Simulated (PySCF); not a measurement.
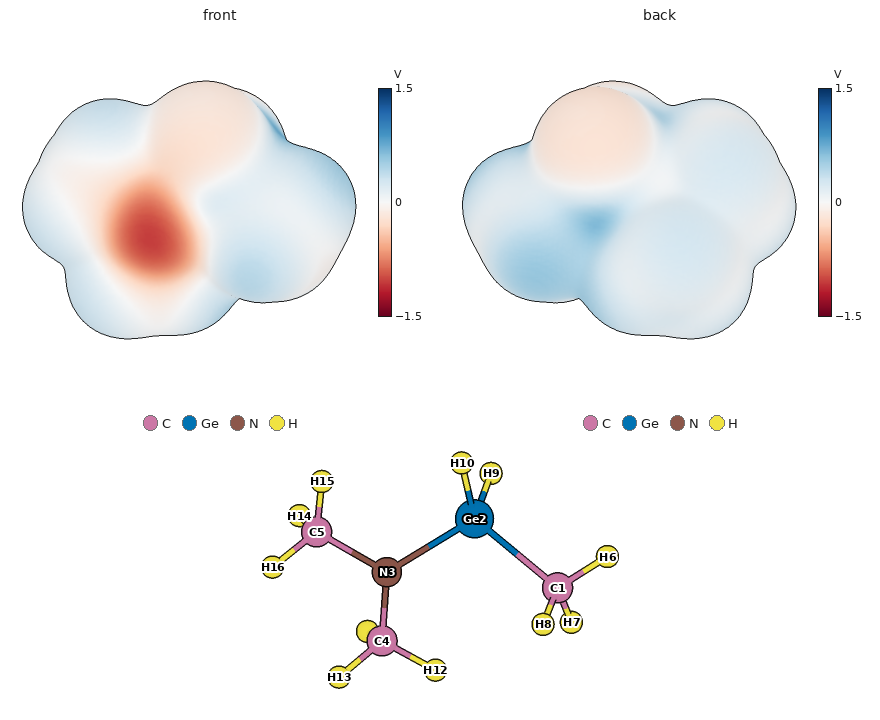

The picture shows: C₃H₁₁GeN. The electrostatic potential painted on the density surface at 0.001 e/bohr³, seen from the front and from behind; red is negative and blue positive. The bare structure is drawn below in the same view.

Geometry: GFN2-xTB.

The calculation used PySCF, CAM-B3LYP/def2-SVPD, SCF density, gas phase.

Input

```
{"job": {"kind": "uv", "xc": "CAM-B3LYP", "basis": "def2-SVPD", "nstates": 8, "ntriplets": 3}, "charge": 0, "multiplicity": 1}
C      2.336590    -0.577058     0.403427
Ge     0.967059     0.627565    -0.331346
N     -0.650418     0.218030     0.429375
C     -1.094697    -1.156422     0.495050
C     -1.761164     1.123971     0.238117
H      3.329611    -0.203041     0.169481
H      2.254005    -1.580067    -0.007303
H      2.241891    -0.639020     1.484349
H      0.993838     0.595760    -1.856471
H      1.178845     2.063956     0.066357
H     -1.617348    -1.476883    -0.416564
H     -0.237913    -1.809156     0.652008
H     -1.783456    -1.278828     1.336605
H     -2.303291     0.936648    -0.698346
H     -1.392606     2.148888     0.226236
H     -2.468544     1.014600     1.065097
```

Run with:

```sh
OMP_NUM_THREADS=1 python probes_run.py task.json out
```

Which sites attract a positive test charge, and which a negative one?

Answer. A positive charge is drawn to the negative regions and a negative charge to the positive ones. The most negative region (about −1.0 V) lies over N3, the most positive (about +0.6 V) over Ge2. N3 is a likely acceptor of a hydrogen bond.

How polar is the molecule by this calculation?

Answer. Its dipole moment is 0.54 D.

Time and hardware: the TDDFT CAM-B3LYP/def2-SVPD run behind this (16 atoms in its input) took 47 s of wall time on one thread of Arm Neoverse V2, with a peak memory of 0.94 GiB. The host was shared with other jobs.
